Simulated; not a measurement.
# ScH2: candidate structures

2 trial structures of ScH2 are relaxed, then compared.

Method: DFT PBE, scalar-relativistic, plane waves, PAW.

1 further run of the same task is left out (it didn't finish).

**1. Starting point**

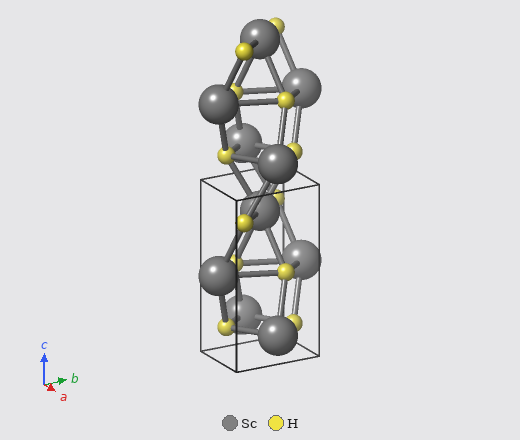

The starting structure, seen slightly off an axis (scandium grey, hydrogen yellow). 1×1×2 cells are drawn. Atoms on the faces are drawn again on the opposite ones.

Coordinates:

```
Sc H
1.0
     3.99507    0.00000    0.00000
    -1.99753    3.45983    0.00000
     0.00000    0.00000    5.73783
Sc H
3 6
Direct
  0.50000 0.50000 0.83333
  0.00000 0.50000 0.16667
  0.50000 0.00000 0.50000
  0.16670 0.83330 0.83333
  0.33340 0.16670 0.16667
  0.16670 0.33340 0.50000
  0.83330 0.16670 0.83333
  0.66660 0.83330 0.16667
  0.83330 0.66660 0.50000
```

This is candidate A: CrSi2 type (P6_222, No. 180).

**2. Probe: one point at the start (candidate A)**

input.yaml

```yaml
crystal:
  lattice:
    - [3.9950678182, 0.0, 0.0]
    - [-1.9975339091, 3.4598302204, 0.0]
    - [0.0, 0.0, 5.7378305032]
  atoms:
    - { symbol: Sc, position: [0.5, 0.5, 0.8333333333] }
    - { symbol: Sc, position: [0.0, 0.5, 0.1666666667] }
    - { symbol: Sc, position: [0.5, 0.0, 0.5] }
    - { symbol: H, position: [0.1667, 0.8333, 0.8333333333] }
    - { symbol: H, position: [0.3334, 0.1667, 0.1666666667] }
    - { symbol: H, position: [0.1667, 0.3334, 0.5] }
    - { symbol: H, position: [0.8333, 0.1667, 0.8333333333] }
    - { symbol: H, position: [0.6666, 0.8333, 0.1666666667] }
    - { symbol: H, position: [0.8333, 0.6666, 0.5] }
basis:
  ecutwfc: 420
kpoints:
  mp_grid: { grid: [6, 6, 4] }
hamiltonian:
  xc: pbe
scf:
  occupations: { method: gaussian, width: 0.1 }
  lower_state_search: "off"
output:
  forces: true
  stress: true
  eigenvalues: true
```

Launch:

```sh
dft run input.yaml --threads 1 --pin off --max-ram 2560MiB --backend cpu --events-out ev --progress --plain --runs-dir out
```

Log, shortened:

```text
Warning: RAYON_NUM_THREADS=1 ignored (pool sized by the plan → 1); use --threads N
[...]
Pseudopotentials: kind: paw
Pseudopotential: Sc, paw, valence charge 11, recommended cutoff 420 eV (normal), Sc.paw
Pseudopotential: H, paw, valence charge 1, recommended cutoff 420 eV (normal), H.paw
Functional definition: PBE
[...]
Crystal: 9 atoms, lattice volume = 79.310 Å³
Basis set: ecut = 420 eV, 1543 PW (Γ), exchange–correlation on 54×54×80 points (8 copies of the dense FFT grid, shifted against one another)
Bands: 29, of which v1, the nominal top of the filled ones, is band 20 counted from 1 (19 counted from 0)
Symmetry: 12 space group operations
Space group: P6222 (ITA 180), of the structure as read, at distance tolerance 4.3e-5 Å
[...]
Entropy (-TS):   -0.026825 eV (-2.981 meV/atom)
Fermi energy:    10.124335 eV
[...]
--- Forces (eV/Å), atoms counted from 1 ---
  atom   1  Sc     0.00000000    -0.00000000     0.00000000
  atom   2  Sc     0.00000000    -0.00000000    -0.00000000
  atom   3  Sc     0.00000000     0.00000000     0.00000000
  atom   4  H      0.30888596    -0.17833539     0.00000000
  atom   5  H      0.30888596     0.17833539    -0.00000000
  atom   6  H      0.00000000     0.35667078     0.00000000
  atom   7  H     -0.30888596     0.17833539     0.00000000
  atom   8  H     -0.30888596    -0.17833539    -0.00000000
[...]
--- Stress (GPa, compression-positive) ---
       -6.899104       0.000000       0.000000
       -0.000000      -6.899104      -0.000000
        0.000000       0.000000      15.556019
  P = ⅓ Tr σ = 0.5859 GPa (5.859 kbar)
--- Band table (eV; the first three rows and the last of 21) ---
[...]
```

It took 3.2 s on 1 thread of Arm Neoverse V2, shared host; peak memory 0.3 GiB.

From the probe: pressure 0.6 GPa, largest force 0.36 eV/Å, gap on this mesh none (metal). By this gap the next run takes a mesh of 12×12×8.

[end of part 1 of 4]
